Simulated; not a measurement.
```yaml
atoms:
  - { symbol: C, position_ang: [-0.1998, 0.8050, 0.9380] }
  - { symbol: C, position_ang: [-0.8926, 0.2684, -0.0879] }
  - { symbol: C, position_ang: [0.8438, 0.1027, 1.7621] }
  - { symbol: Be, position_ang: [-0.7233, -1.2923, -0.6451] }
  - { symbol: H, position_ang: [-0.5963, -2.5378, -1.0989] }
  - { symbol: H, position_ang: [-0.3755, 1.8430, 1.2382] }
  - { symbol: H, position_ang: [-1.6078, 0.9543, -0.5553] }
  - { symbol: H, position_ang: [0.9988, -0.9348, 1.4402] }
  - { symbol: H, position_ang: [0.5640, 0.0884, 2.8246] }
  - { symbol: H, position_ang: [1.8098, 0.6228, 1.7023] }
```

Geometry: B3LYP/6-31G*.

These are results of isolated molecule in a Gaussian basis; Kohn-Sham density functional theory, functional PBE0, not measurements.

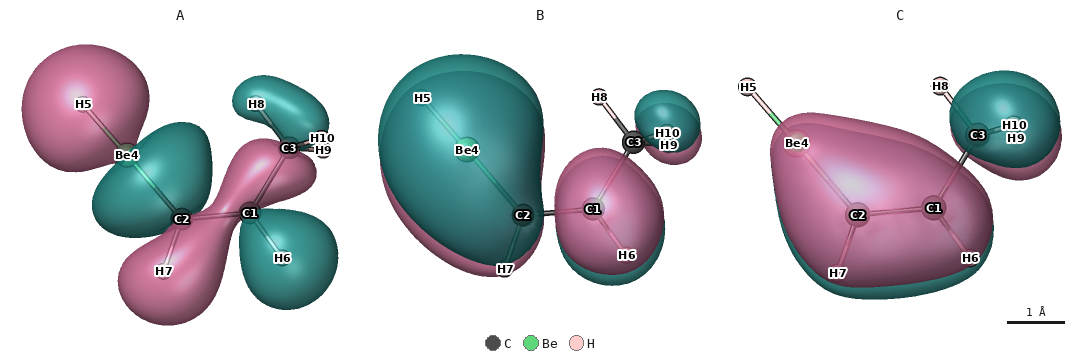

C₃H₆Be. Three frontier orbitals at ±0.06 Å⁻³ᐟ² (teal and pink are the two phases), in no order.

> Order the three orbitals by energy and name them.

A is the HOMO−1 (−8.25 eV). By Hirshfeld shares it lies mainly on C2 (about 35 %), Be4 (about 20 %), H5 (about 15 %), C1 (about 10 %), H7 (about 10 %) and H6 (about 5 %). C is the HOMO (−7.45 eV). By Hirshfeld shares it lies mainly on C2 (about 40 %), C1 (about 35 %) and C3 (about 5 %); π-bonding across C2–C1. B is the LUMO (−1.02 eV). It lies mainly on Be4 (about 45 %), C1 (about 20 %) and C2 (about 15 %).

> What is the HOMO–LUMO gap?

6.43 eV between the orbital energies.

The run behind this (10 atoms in its input) took 15 s of wall time on one thread of Intel Xeon at 2.5 GHz (Skylake/Cascade Lake). The command was `dft run input.yaml --threads 1 --pin off --max-ram 2610MiB --events-out events.jsonl --progress --plain --runs-dir runs`. The host was shared, so the time is rough. The program was a development build.
